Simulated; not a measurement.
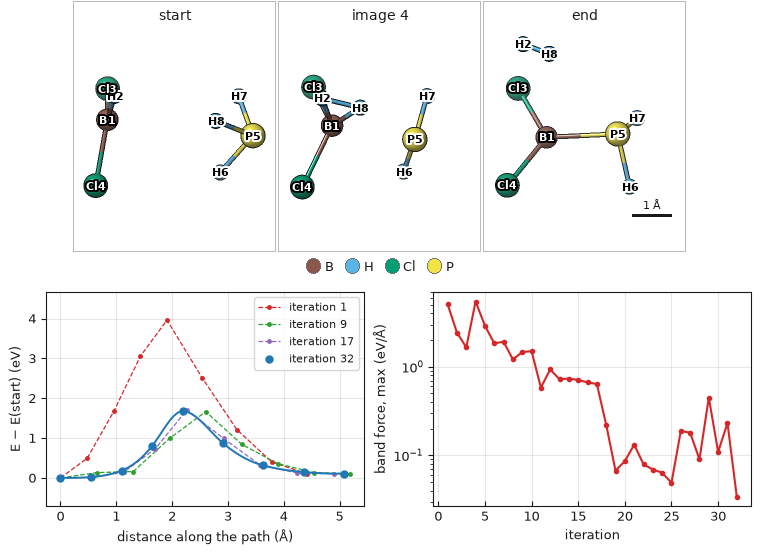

NEB run on BPH4Cl2, made up at the start of BHCl₂ and PH3. Images are numbered from 0 (start) to 8 (end). The plot follows the band through its iterations. A ball-and-stick model, seen at a tilt.

Method: RKS B3LYP-D4/6-31G* in the program. Settings: 7 movable images; climbing image; force threshold 0.05 eV/Å; iteration limit 60; starting path through a guess of the saddle point.

### How did the profile develop, and is the result final?

The result is final at these settings. The band converged in 32 iterations. The largest component of the band force went from 5.1 to 0.034 eV/Å. The climbing image converged on the top of the path. Its vibrational analysis gives one imaginary mode (1012i cm⁻¹), as a transition state must have. The first iteration put the highest image at 3.96 eV. The highest point, image 4, lies 1.67 eV above the start and 1.57 eV above the end; the end is at +0.11 eV relative to the start.

Limits of the set-up: the start holds two separate molecules, 2.7 Å apart at their closest, whose relative position is a soft coordinate.

Cost: 6.6 min on 2 threads of Arm Neoverse V2, on a shared host, peak memory 0.17 GiB.
